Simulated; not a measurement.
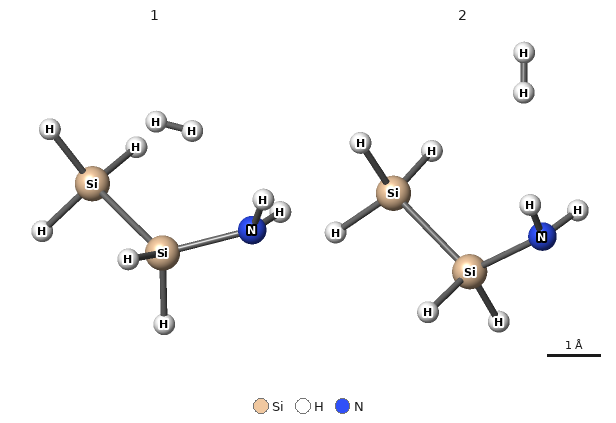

Two geometries of Si$_{2}$NH$_{9}$, drawn at one scale. One is the start of a relaxation, the other its converged end. The picture is a ball-and-stick view, seen from a free direction.

Level of theory: RKS PBE/cc-pVDZ. (no spin polarisation; force threshold 0.03 eV/Å; at most 50 steps)

Question: Which of the two is the end point?

Answer: Structure 2 is the relaxed one. The run was meant to prepare an end point of a later path (reaction) calculation, from a guessed geometry; whether the relaxed structure still is that end point isn't judged here. After 24 accepted moves (25 points after the start) the energy has fallen by 7.81 kcal/mol. Largest force component: 1.5 eV/Å at the start, 0.014 eV/Å at the end. The line search rejected the trial step at point 15 of the run, counted from 0. The forces were under the threshold at step 11 (counted from 0), but the run went on from there. An H atom moves most after the best rigid fit: 1.86 Å. Largest moves by element: H 1.86 Å, N 0.54 Å, Si 0.40 Å. Some distances before and after: H–H 0.724 → 0.770 Å, N–Si 1.803 → 1.779 Å, Si–Si 2.382 → 2.376 Å. Bond angles that change, for instance: Si–Si–H 105.0° → 108.2°, Si–N–H 118.2° → 115.1°, Si–Si–H 113.7° → 111.2°. Among other motions, groups turn about Si–Si by about 30°, N–Si by about 25°. Cost: 49 s on 2 threads of Intel(R) Xeon(R) Platinum 8175M CPU @ 2.50GHz (Skylake/Cascade Lake), with other jobs on the host, peak memory 0.15 GiB.
